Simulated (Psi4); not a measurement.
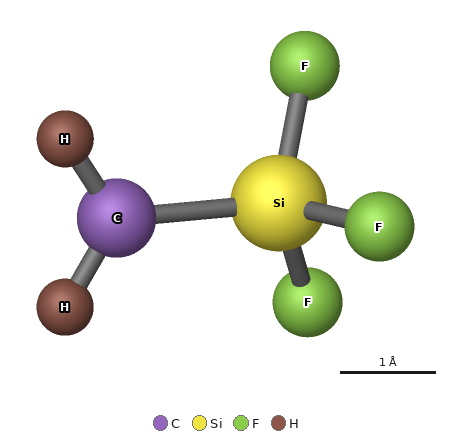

**Figure 1.** The structure as given in the input (ball-and-stick view, seen at a tilt). Bond lengths as drawn: C–H 1.08 Å, C–Si 1.81 Å and F–Si 1.58 Å.

# Single-point calculation of CH$_{2}$F$_{3}$Si

CH$_{2}$F$_{3}$Si, multiplicity 2, SMILES [CH2][Si](F)(F)F, computed with M06-2X/def2-SVP, UKS (Psi4 1.11).

The geometry comes from this level: PBE0-D4/def2-TZVP.

Output:
```
Psi4 1.11 release

   => Loading Basis Set <=

    Name: DEF2-SVP
    Role: ORBITAL
    Keyword: BASIS

         ---------------------------------------------------------
                                   SCF
                              UKS Reference
                        1 Threads,   1525 MiB Core
         ---------------------------------------------------------

  ==> Geometry <==

    Molecular point group: c1
    Full point group: C1

    Geometry (in Angstrom), charge = 0, multiplicity = 2:

       Center              X                  Y                   Z               Mass
    ------------   -----------------  -----------------  -----------------  -----------------
         C           -1.176403131780     0.686619521909     1.292880522846    12.000000000000
         SI          -0.041703131780     0.024019521909     0.045880522846    27.976926534650
         F           -0.475203131780     0.463419521909    -1.404819477154    18.998403162730
         F            0.010796868220    -1.553080478091     0.048280522846    18.998403162730
         F            1.432296868220     0.526219521909     0.292780522846    18.998403162730
         H           -2.215703131780     0.901119521909     1.071580522846     1.007825032230
         H           -0.865003131780     0.878019521909     2.313480522846     1.007825032230

  Running in c1 symmetry.

  Rotational constants: A =      0.13589  B =      0.12945  C =      0.12626 [cm^-1]
  Rotational constants: A =   4073.99846  B =   3880.88860  C =   3785.11700 [MHz]
  Nuclear repulsion =  252.903389313826551

  Charge       = 0
  Multiplicity = 2
  Electrons    = 49
  Nalpha       = 25
  Nbeta        = 24

  ==> Algorithm <==

  SCF Algorithm Type is DF.
  DIIS enabled.
  MOM disabled.
  Fractional occupation disabled.
  Guess Type is SAD.
  Energy threshold   = 1.00e-06
  Density threshold  = 1.00e-06
  Integral threshold = 1.00e-12

  ==> Primary Basis <==

  Basis Set: DEF2-SVP
    Blend: DEF2-SVP
    Number of shells: 38
    Number of basis functions: 84
    Number of Cartesian functions: 89
    Spherical Harmonics?: true
    Max angular momentum: 2

  ==> DFT Potential <==

   => LibXC <=

    Version 7.1.2

   => Composite Functional: M06-2X <=

    Deriv               =              1
    GGA                 =           TRUE
    Meta                =           TRUE

    Exchange Hybrid     =           TRUE
    MP2 Hybrid          =          FALSE

   => Exchange Functionals <=

    1.0000   XC_HYB_MGGA_X_M06_2X

   => Exact (HF) Exchange <=

    0.5400               HF

   => Correlation Functionals <=

    1.0000   XC_MGGA_C_M06_2X

   => LibXC Density Thresholds  <==

    XC_MGGA_C_M06_2X:  1.00E-12
    XC_HYB_MGGA_X_M06_2X:  1.00E-15

   => Molecular Quadrature <=

    Radial Scheme          =       TREUTLER
    Pruning Scheme         =           NONE
    Nuclear Scheme         =       TREUTLER

    Blocking Scheme        =         OCTREE
    BS radius alpha        =              1
    Pruning alpha          =              1
    Radial Points          =             75
    Spherical Points       =            302
    Total Points           =         151727
    Total Blocks           =           1191
    Max Points             =            256
    Max Functions          =             82
    Weights Tolerance      =       1.00E-15

   => Loading Basis Set <=

    Name: (DEF2-SVP AUX)
    Role: JKFIT
    Keyword: DF_BASIS_SCF

  ==> Integral Setup <==

  DFHelper Memory: AOs need 0.028 GiB; user supplied 0.448 GiB.
  SCF_SUBTYPE=INCORE selected. In-core MEM_DF algorithm will be used.
  Using in-core AOs.

  ==> MemDFJK: Density-Fitted J/K Matrices <==

    J tasked:                   Yes
    K tasked:                   Yes
    wK tasked:                   No
    Memory [MiB]:               459
    Algorithm:                 Core
    Schwarz Cutoff:           1E-12
    Mask sparsity (%):       0.7086
    Fitting Condition:        1E-10

   => Auxiliary Basis Set <=

  Basis Set: (DEF2-SVP AUX)
    Blend: DEF2-UNIVERSAL-JKFIT
    Number of shells: 150
    Number of basis functions: 470
    Number of Cartesian functions: 563
    Spherical Harmonics?: true
    Max angular momentum: 4

  Cached 100.0% of DFT collocation blocks in 0.669 [GiB].

  Minimum eigenvalue in the overlap matrix is 1.3518450844E-02.
  Reciprocal condition number of the overlap matrix is 3.0029518701E-03.
    Using symmetric orthogonalization.

  ==> Pre-Iterations <==

  SCF Guess: Superposition of Atomic Densities via on-the-fly atomic UHF (no occupation information).

   -------------------------
    Irrep   Nso     Nmo
   -------------------------
     A         84      84
   -------------------------
    Total      84      84
   -------------------------

  ==> Iterations <==

                           Total Energy        Delta E     RMS |[F,P]|

   @DF-UKS iter SAD:  -627.20185038153977   -6.27202e+02   0.00000e+00
   @DF-UKS iter   1:  -627.85141235719311   -6.49562e-01   6.66327e-03 ADIIS/DIIS
   @DF-UKS iter   2:  -627.87972298310024   -2.83106e-02   6.26453e-03 ADIIS/DIIS
   @DF-UKS iter   3:  -627.97344881029676   -9.37258e-02   5.37028e-04 ADIIS/DIIS
   @DF-UKS iter   4:  -627.97431711217268   -8.68302e-04   1.60704e-04 ADIIS/DIIS
   @DF-UKS iter   5:  -627.97443513737903   -1.18025e-04   2.96344e-05 DIIS
   @DF-UKS iter   6:  -627.97444250812805   -7.37075e-06   1.10132e-05 DIIS
   @DF-UKS iter   7:  -627.97444368318952   -1.17506e-06   3.04982e-06 DIIS
   @DF-UKS iter   8:  -627.97444374198335   -5.87938e-08   1.09343e-06 DIIS
   @DF-UKS iter   9:  -627.97444374503925   -3.05590e-09   4.83523e-07 DIIS
  Energy and wave function converged.

  ==> Post-Iterations <==

   Electrons on quadrature grid:
      Nalpha   =   24.9999456307 ; deviation = -5.437e-05
      Nbeta    =   23.9999456867 ; deviation = -5.431e-05
      Ntotal   =   48.9998913174 ; deviation = -1.087e-04

   @Spin Contamination Metric:   4.197164512E-03
   @S^2 Expected:                7.500000000E-01
   @S^2 Observed:                7.541971645E-01
   @S   Expected:                5.000000000E-01
   @S   Observed:                5.000000000E-01

    Orbital Energies [Eh]
    ---------------------

    Alpha Occupied:

       1A    -67.132311     2A    -25.258295     3A    -25.258015
       4A    -25.256649     5A    -10.593117     6A     -5.659039
       7A     -3.974243     8A     -3.974074     9A     -3.970862
      10A     -1.347385    11A     -1.317104    12A     -1.315430
      13A     -0.805660    14A     -0.673757    15A     -0.610415
      16A     -0.608788    17A     -0.586231    18A     -0.557409
      19A     -0.555860    20A     -0.538747    21A     -0.530245
      22A     -0.513007    23A     -0.511651    24A     -0.465744
      25A     -0.336432

    Alpha Virtual:

      26A      0.085609    27A      0.108284    28A      0.141483
      29A      0.165105    30A      0.167085    31A      0.226343
      32A      0.279753    33A      0.431990    34A      0.445616
      35A      0.446759    36A      0.475850    37A      0.499731
      38A      0.546168    39A      0.574657    40A      0.607514
      41A      0.689188    42A      0.704727    43A      0.764128
      44A      0.871426    45A      0.895672    46A      0.905713
      47A      1.213531    48A      1.247886    49A      1.253968
      50A      1.281591    51A      1.285681    52A      1.315022
      53A      1.316778    54A      1.426620    55A      1.428880
      56A      1.512850    57A      1.513399    58A      1.630075
      59A      1.677859    60A      1.742461    61A      1.757785
      62A      1.884210    63A      1.934544    64A      1.994198
      65A      2.042650    66A      2.178643    67A      2.369201
      68A      2.787453    69A      2.854927    70A      3.081445
      71A      3.116782    72A      3.117876    73A      3.125092
      74A      3.125640    75A      3.125799    76A      3.133947
      77A      3.169693    78A      3.178468    79A      3.308122
      80A      3.392995    81A      3.405728    82A      3.526981
      83A      3.690940    84A      3.697632

    Beta Occupied:

       1A    -67.132485     2A    -25.258142     3A    -25.257823
       4A    -25.256080     5A    -10.586359     6A     -5.659356
       7A     -3.974332     8A     -3.973929     9A     -3.971408
      10A     -1.346689    11A     -1.316706    12A     -1.314323
      13A     -0.763242    14A     -0.670315    15A     -0.609828
      16A     -0.606494    17A     -0.582872    18A     -0.555747
      19A     -0.554414    20A     -0.535193    21A     -0.527495
      22A     -0.512054    23A     -0.502249    24A     -0.450534

    Beta Virtual:

      25A     -0.077734    26A      0.085804    27A      0.113362
      28A      0.144490    29A      0.168359    30A      0.182207
      31A      0.222920    32A      0.287292    33A      0.424043
      34A      0.446390    35A      0.447498    36A      0.472786
      37A      0.503568    38A      0.575893    39A      0.589311
      40A      0.607799    41A      0.718227    42A      0.729941
      43A      0.766653    44A      0.876376    45A      0.908396
      46A      0.928685    47A      1.236435    48A      1.248934
      49A      1.269322    50A      1.285192    51A      1.288580
      52A      1.315464    53A      1.316925    54A      1.427834
      55A      1.429427    56A      1.512324    57A      1.541321
      58A      1.645626    59A      1.709684    60A      1.741229
      61A      1.757383    62A      1.887780    63A      2.021013
      64A      2.027586    65A      2.105426    66A      2.230429
      67A      2.417222    68A      2.839058    69A      2.914863
      70A      3.081689    71A      3.117131    72A      3.118315
      73A      3.125630    74A      3.126133    75A      3.126269
      76A      3.134645    77A      3.171074    78A      3.180605
      79A      3.308966    80A      3.394397    81A      3.407802
      82A      3.528853    83A      3.691643    84A      3.698204

    Final Occupation by Irrep:
              A
    DOCC [    24 ]
    SOCC [     1 ]
    NA   [    25 ]
    NB   [    24 ]

  @DF-UKS Final Energy:  -627.97444374503925

   => Energetics <=

    Nuclear Repulsion Energy =            252.9033893138265512
    One-Electron Energy =               -1374.5360952262249157
    Two-Electron Energy =                 521.6077484329808840
    DFT Exchange-Correlation Energy =     -27.9494862656218324
    Empirical Dispersion Energy =           0.0000000000000000
    VV10 Nonlocal Energy =                  0.0000000000000000
    Total Energy =                       -627.9744437450392525

  UHF NO Occupations:
  HONO-2 :   23  A 1.9993913
  HONO-1 :   24  A 1.9989823
  HONO-0 :   25  A 1.0000000
  LUNO+0 :   26  A 0.0010177
  LUNO+1 :   27  A 0.0006087
  LUNO+2 :   28  A 0.0004233
  LUNO+3 :   29  A 0.0000382

Computation Completed

Properties will be evaluated at   0.000000,   0.000000,   0.000000 [a0]

Properties computed using the SCF density matrix

 Multipole Moments:

 ------------------------------------------------------------------------------------
     Multipole            Electronic (a.u.)      Nuclear  (a.u.)        Total (a.u.)
 ------------------------------------------------------------------------------------

 L = 1.  Multiply by 2.5417464519 to convert [e a0] to [Debye]
 Dipole X            :          3.2085470           -3.8020410           -0.5934940
 Dipole Y            :         -1.8607056            2.1999371            0.3392315
 Dipole Z            :         -3.5262839            4.1778927            0.6516089
 Magnitude           :                                                    0.9444084

 ------------------------------------------------------------------------------------

	total time  =          8 seconds =       0.13 minutes

    Psi4 run time: 0:00:07.84
```

This output came from the following input.

Input file (job.in):
```
memory 1600 mb

molecule {
  0 2
  C     -0.691800     0.401700     0.763500
  Si     0.442900    -0.260900    -0.483500
  F      0.009400     0.178500    -1.934200
  F      0.495400    -1.838000    -0.481100
  F      1.916900     0.241300    -0.236600
  H     -1.731100     0.616200     0.542200
  H     -0.380400     0.593100     1.784100
  symmetry c1
}

set basis def2-SVP
set reference uks

energy_value = energy('m06-2x')
```

Command:
```bash
psi4 -n 1 job.in job.out
```

Results in brief:

```tsv
quantity	value
outcome	converged
total energy	−627.974444 hartree
basis functions	84
⟨S²⟩	0.754
dipole moment	2.40 D
hardware	1 thread of Intel Xeon (Granite Rapids), 64 GiB of memory available, shared host
wall time	9 s
peak memory	0.92 GiB
```
